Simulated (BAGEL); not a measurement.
# HF/aug-cc-pVDZ (density fitting with qzvpp-jkfit) run of AlBrCl2 (SMILES [Cl][Al]([Cl])[Br])

What is the energy change on altering one bond length of AlBrCl2 at HF/aug-cc-pVDZ (density fitting with qzvpp-jkfit)? 

The calculation is run with BAGEL 1.2.2.

5 further runs of the same task are left out: 2 for a known fault of the program, 1 that didn't finish, 2 set aside as unsound or not needed.

### Step 1. The system as given

AlBrCl2 has 4 atoms, charge 0, and is taken as a singlet. As SMILES, `[Cl][Al]([Cl])[Br]`. Geometry: a GFN2-xTB relaxation, a rough one for these elements and not checked as a minimum.

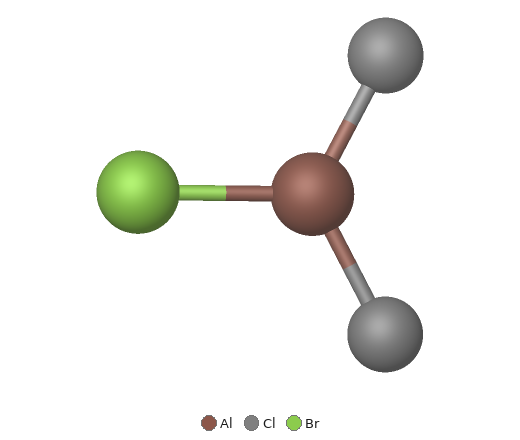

Viewed from a chosen angle; aluminium brown, chlorine grey, bromine green.

### Step 2. A single-point energy at HF/aug-cc-pVDZ (density fitting with qzvpp-jkfit)

File input.json:

```json
{ "bagel": [

{
  "title": "molecule",
  "basis": "aug-cc-pvdz.json",
  "df_basis": "qzvpp-jkfit",
  "angstrom": true,
  "geometry": [
    { "atom": "Al", "xyz": [    0.046930,    0.079720,   -0.000700 ] },
    { "atom": "Cl", "xyz": [    2.066630,   -0.024840,    0.012910 ] },
    { "atom": "Cl", "xyz": [   -1.008170,    1.804090,   -0.017320 ] },
    { "atom": "Br", "xyz": [   -1.105390,   -1.858970,    0.005120 ] }
  ]
},
{ "title": "hf" },
{ "title": "print", "file": "orbitals.molden", "orbitals": true }

]}
```

The basis set aug-cc-pVDZ is read from a file made from the Basis Set Exchange's data (not shown).

The run is started by

```
$ BAGEL_NUM_THREADS=1 BAGEL input.json > input.out
```

Log:

```text
* using 1 threads per process

  ===============================================================
  ===============================================================

  *** Geometry ***

  { "atom" : "Al", "xyz" : [      0.088685,      0.150649,     -0.001323 ] },
  { "atom" : "Cl", "xyz" : [      3.905365,     -0.046941,      0.024396 ] },
  { "atom" : "Cl", "xyz" : [     -1.905165,      3.409236,     -0.032730 ] },
  { "atom" : "Br", "xyz" : [     -2.088884,     -3.512944,      0.009675 ] },

  Number of auxiliary basis functions:      650

  Since a DF basis is specified, we compute 2- and 3-index integrals:
    o Being stored without compression. Storage requirement is 0.071 GB

  Number of basis functions:      117
  Number of electrons      :       82

    * METHOD: MOLECULE                             0.48

  *** RHF ***

  === Nuclear Repulsion ===
   437.0330346859

      * DIIS with orbital gradients will be used.

  === RHF iteration (aug-cc-pvdz.json) ===
      0      -3733.41401145          0.00634584           0.28
      1      -3733.52505977          0.00282949           0.29
      2      -3733.53673189          0.00068908           0.28
      3      -3733.53740090          0.00022989           0.28
      4      -3733.53745615          0.00003430           0.28
      5      -3733.53745815          0.00000923           0.27
      6      -3733.53745831          0.00000335           0.28
      7      -3733.53745833          0.00000076           0.27
      8      -3733.53745833          0.00000016           0.27
      9      -3733.53745833          0.00000004           0.29
     10      -3733.53745833          0.00000002           0.27
     11      -3733.53745833          0.00000000           0.27
    * SCF iteration converged.

    * Permanent dipole moment:
           (   -0.107193,    -0.184062,     0.001611) a.u.

    * METHOD: HF                                   3.77

    * METHOD: PRINT                                0.02

  ===============================================================
```

It took 4.5 s on 1 thread of Arm Neoverse V2, shared host; peak memory 0.24 GiB.

### Step 3. The distorted shape at the same level

File job.json:

```json
{ "bagel": [

{
  "title": "molecule",
  "basis": "aug-cc-pvdz.json",
  "df_basis": "qzvpp-jkfit",
  "angstrom": true,
  "geometry": [
    { "atom": "Al", "xyz": [       0.574461,      -0.782434,       0.007610 ] },
    { "atom": "Cl", "xyz": [       2.594161,      -0.886994,       0.021220 ] },
    { "atom": "Cl", "xyz": [      -1.008170,       1.804090,      -0.017320 ] },
    { "atom": "Br", "xyz": [      -0.577859,      -2.721124,       0.013430 ] }
  ]
},

{
  "title": "hf"
},

{
  "title": "print",
  "file": "orbitals.molden",
  "orbitals": true
}

]}
```

The basis set aug-cc-pVDZ is read from a file made from the Basis Set Exchange's data (not shown).

The run is started by

```
$ BAGEL_NUM_THREADS=1 BAGEL job.json > job.out
```

Log:

```text
* using 1 threads per process

  ===============================================================
  ===============================================================

  *** Geometry ***

  { "atom" : "Al", "xyz" : [      1.085574,     -1.478586,      0.014381 ] },
  { "atom" : "Cl", "xyz" : [      4.902254,     -1.676176,      0.040100 ] },
  { "atom" : "Cl", "xyz" : [     -1.905165,      3.409236,     -0.032730 ] },
  { "atom" : "Br", "xyz" : [     -1.091995,     -5.142179,      0.025379 ] },

  Number of auxiliary basis functions:      650

  Since a DF basis is specified, we compute 2- and 3-index integrals:
    o Being stored without compression. Storage requirement is 0.071 GB

  Number of basis functions:      117
  Number of electrons      :       82

    * METHOD: MOLECULE                             0.46

  *** RHF ***

  === Nuclear Repulsion ===
   392.3565931696

      * DIIS with orbital gradients will be used.

  === RHF iteration (aug-cc-pvdz.json) ===
      0      -3733.27380730          0.00786996           0.28
      1      -3733.40409271          0.00498910           0.27
      2      -3733.44041474          0.00093639           0.27
      3      -3733.44190460          0.00031068           0.28
      4      -3733.44216317          0.00008266           0.27
      5      -3733.44218695          0.00003028           0.27
      6      -3733.44219010          0.00001032           0.27
      7      -3733.44219040          0.00000253           0.27
      8      -3733.44219041          0.00000110           0.28
      9      -3733.44219042          0.00000027           0.28
     10      -3733.44219042          0.00000010           0.27
     11      -3733.44219042          0.00000003           0.28
     12      -3733.44219042          0.00000001           0.27
     13      -3733.44219042          0.00000001           0.27
    * SCF iteration converged.

    * Permanent dipole moment:
           (   -1.107663,     1.681281,    -0.015786) a.u.

    * METHOD: HF                                   4.29

    * METHOD: PRINT                                0.02

  ===============================================================
```

It took 5.1 s on 1 thread of Arm Neoverse V2, shared host; peak memory 0.24 GiB.

### Step 4. Summary of results

At HF/aug-cc-pVDZ (density fitting with qzvpp-jkfit):

| quantity | value |
| --- | --- |
| first shape: total energy | -3733.53746 Eh |
| first shape: dipole moment | 0.54 D |
| first shape: HOMO energy | -11.76 eV |
| first shape: LUMO energy | 0.70 eV |
| first shape: HOMO–LUMO gap | 12.47 eV |
| distorted shape: total energy | -3733.44219 Eh |
| distorted shape: dipole moment | 5.12 D |
| distorted shape: HOMO energy | -11.09 eV |
| distorted shape: LUMO energy | -1.13 eV |
| distorted shape: HOMO–LUMO gap | 9.96 eV |
| energy change with the Al1–Cl3 bond stretched from 2.022 to 3.032 Å | 2.592 eV |

With the Al1–Cl3 bond stretched from 2.022 to 3.032 Å the energy rises by 2.59 eV (250 kJ/mol). The first shape isn't relaxed at this level, so the change isn't measured from a minimum.
